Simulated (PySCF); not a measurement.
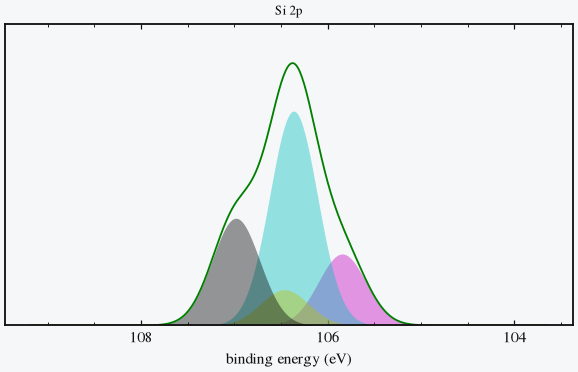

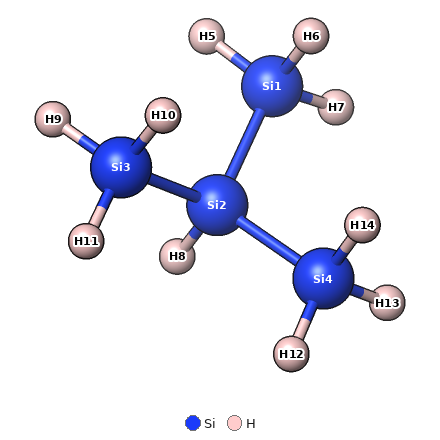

Simulated XPS of Si₄H₁₀, SMILES [SiH3][SiH]([SiH3])[SiH3]. Vertical core-electron binding energies by ΔSCF (B3LYP, pcX-2 on the ionised atom, pcseg-1 elsewhere, spin-free X2C; PySCF 2.14.0, at a PBE0-D3(BJ)/def2-SVP geometry (no frequency check)), gas phase, against the vacuum level. One atom of each kind was ionised; within a panel, areas follow the number of like atoms and 2j + 1 (2p levels are split by first-order spin-orbit coupling, an approximation), Gaussians of 0.6 eV full width. Only the regions named are shown. Lines closer than the width merge in the curve. The order of lines from different atoms under 0.3 eV apart is within the error of the method.

Which atoms give which peak?

Answer.
```csv
level,atoms,binding energy (eV)
Si 2p1/2,"Si1, Si3, Si4",107.0
Si 2p1/2,Si2,106.5
Si 2p3/2,"Si1, Si3, Si4",106.4
Si 2p3/2,Si2,105.8
```

How large is the chemical shift across the Si 2p region?

Answer. 0.5 eV, from Si2 at 105.8 eV to Si1, Si3, Si4 at 106.4 eV.

Run time: the PySCF run behind this (14 atoms in its input) took 24 s (wall time) on one thread of Arm Neoverse V2, with a peak memory of 0.67 GiB. The host was shared with other jobs, which can slow a run.
